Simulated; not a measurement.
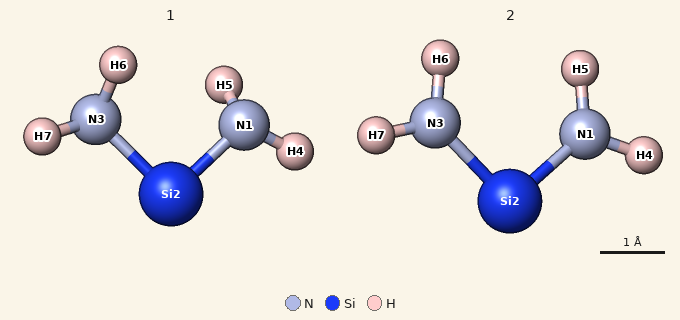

Two geometries of SiN2H4, drawn at one scale. One is the start of a relaxation, the other its converged end. Style: ball-and-stick. Shown at a tilt.

All numbers below come from RKS PBE0-D4/STO-3G. Settings: no spin polarisation; force threshold 0.015 eV/Å; at most 40 steps.

**Which of the two is the end point?**

Structure 2 is the relaxed one. The run was meant to prepare an end point of a later path (inversion) calculation, from a guessed geometry; whether the relaxed structure still is that end point isn't judged here. The energy falls by 105.3 kJ/mol in 6 accepted moves (7 points after the start). The largest force component goes from 5.8 to 0.0037 eV/Å. The line search rejected the trial step at point 3 of the run, counted from 0. The largest moves after the best rigid fit, 0.48 Å, are those of H5 and H6. Largest moves by element: H 0.48 Å, N 0.31 Å, Si 0.12 Å. Among the contacts that change: N1–Si2 1.628 → 1.720 Å, Si2–N3 1.664 → 1.720 Å, N1–H4 0.989 → 1.033 Å, N3–H7 1.066 → 1.033 Å. Among the angles between lasting bonds that change: Si2–N3–H6 109.9° → 127.6°, Si2–N1–H5 111.8° → 127.6°, Si2–N3–H7 112.4° → 122.6°.

Limits of the set-up: STO-3G is a minimal basis, so the numbers are rough.

The PBE0-D4/STO-3G relaxation behind this (7 atoms in its input) took 8.3 s on one thread of Intel Xeon at 2.7 GHz, with a peak memory of 0.11 GiB. The command was `dft run input.yaml --threads 1 --pin off --max-ram 2048MiB --backend cpu --events-out ev --progress --plain --runs-dir out`. The host was shared, and the program was a development build.
